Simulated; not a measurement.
# Ionisation energy of three layers of 1T-SnO₂

Three layers of 1T-SnO₂ between vacuum on both sides (PBE-D4, 18 × 18 k-points in the plane). The curve is the electrostatic potential energy of an electron, averaged over planes parallel to the surface; zero is the valence edge.

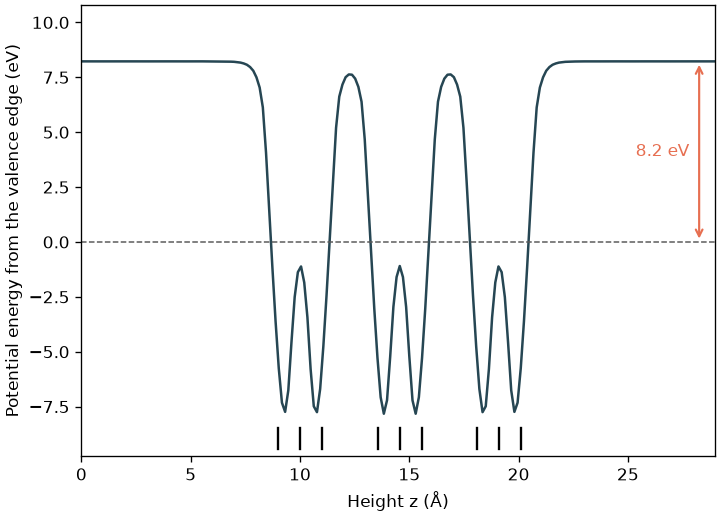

Away from the layers the potential is flat, and its height above the valence edge is the ionisation energy: 8.2 eV on both faces. The ticks at the foot mark the nine atomic layers, 11.1 Å from the first to the last. Near the atoms the curve depends on how their cores are smoothed; only its flat parts count here. PBE puts the valence edge too high as a rule, so measured ionisation energies tend to be larger. The sheet is a model: the run doesn't tell whether it can be made.

Values given without a source come from calculations.

Measured cost: 29 s on 4 threads of AMD EPYC 9R14 (Zen 4), shared host (SCF, bands and DOS, PBE-D4, SnO2, 9 atoms, k-mesh 18×18×1, cutoff 420 eV).
